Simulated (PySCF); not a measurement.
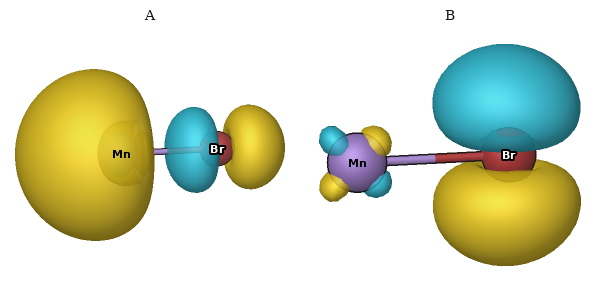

The picture shows: MnBr (septet). Two frontier α-spin orbitals, each drawn at the value that holds 80 % of its norm (yellow and cyan are the two phases), in no order; of a degenerate pair one member is drawn.

The calculation used PySCF, PBE0/def2-TZVPP, non-relativistic Hamiltonian with scalar-relativistic core potentials where named, at a bond length of 2.397 Å.

### Name the orbitals and rank them from lowest to highest energy.

Orbital B: π, occupied in this spin, −7.88 eV; mainly on Br (95 %).
Orbital A: σ, occupied in this spin, −5.78 eV; mainly on Mn (85 %).
